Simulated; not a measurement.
# Layer-resolved density of states of Li(110)

The density of states of Li(110), projected onto the atoms of each layer (PBE, 14 × 14 k-points in the plane). Symbols along the top name the layers, the dashed line is the Fermi level. The brightest or darkest 1 % of values share one colour.

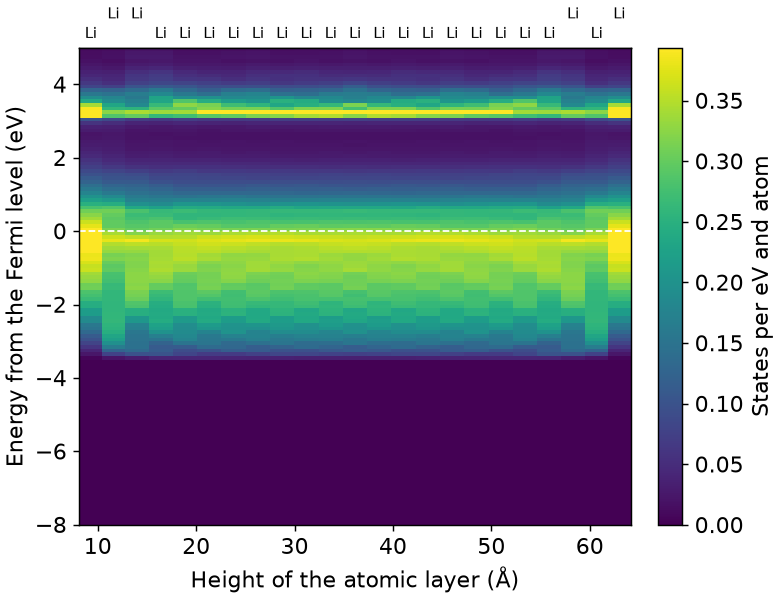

Within 1 eV of the Fermi level the lowest layer holds 0.35 states per eV and atom, the topmost 0.35 and the middle one 0.30. Of the filled states down to −8 eV, those at the surface spread less (root-mean-square width 0.84 eV) than those in the middle (0.91 eV), as atoms with fewer neighbours have narrower bands.

Values given without a source come from calculations.

Cost of the run (SCF, bands and DOS, PBE, Li, 23 atoms, k-mesh 14×14×1, cutoff 420 eV): 12 min of wall time on 2 threads of Arm Neoverse N1, shared host.
